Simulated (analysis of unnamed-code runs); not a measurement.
# Configuration coordinates: V_F in LiF

An F vacancy (V_F) in LiF (Fm3̄m), neutral, in a supercell of 64 atoms. The excited state was held by fixing the occupations (ΔSCF, HSE06). Points are runs on the straight line between the two relaxed structures, lines harmonic fits. The two panels have one scale, with a break between them.

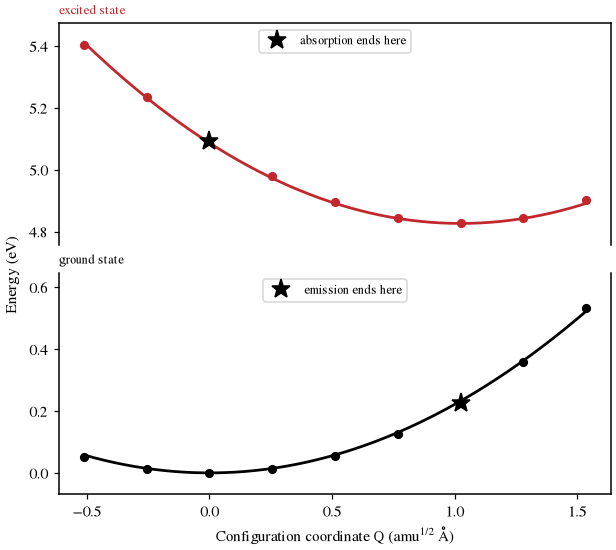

The two minima lie 1.03 amu¹ᐟ² Å apart, and the upper one is 4.83 eV higher. Absorption, straight up from the ground state's minimum, takes 5.09 eV and emission gives back 4.60 eV, so the Stokes shift is 0.49 eV. The zero-phonon line between the minima is at 4.83 eV. The curvatures amount to vibrations of 43 meV below and 46 meV above; with the relaxation energies of 0.23 and 0.27 eV this gives Huang–Rhys factors of 5.2 and 5.9. The diagram follows a single effective mode.

Values given without a source come from calculations.

Wall times in the study that this comes from, which may hold more runs than are used here, all on 4 threads of Arm Neoverse V1, shared host:

| run | level | formula | atoms | k-mesh | cutoff | runs | wall time |
| --- | --- | --- | --- | --- | --- | --- | --- |
| relaxation of atoms | HSE06, spin-polarised | Li32F31 | 63 | 1×1×1 | 420 eV | 1 | 6.1 min |
| write-host-input (post-processing) | HSE06 | LiF | 2 | – | – | 2 | 1.1 to 1.2 s each |
| SCF | HSE06 | LiF | 8 | 2×2×2 | 420 eV | 1 | 1.8 s |
| SCF and fields at the nuclei, from a saved state | HSE06, spin-polarised | Li32F31 | 63 | 1×1×1 | 420 eV | 1 | 72 s |
| SCF and bands | HSE06 | LiF | 8 | 2×2×2 | 420 eV | 1 | 74 s |
| place-levels (post-processing) | HSE06 | Li32F31 | 63 | – | – | 1 | 0.1 s |
| SCF, from a saved state | HSE06, spin-polarised | Li32F31 | 63 | 1×1×1 | 420 eV | 20 | 45 s to 3.5 min each |
| relaxation of atoms, from a saved state | HSE06, spin-polarised | Li32F31 | 63 | 1×1×1 | 420 eV | 1 | 5.6 min |

Each time is that of one step. Some steps read the files of earlier runs, which need not all be listed here.
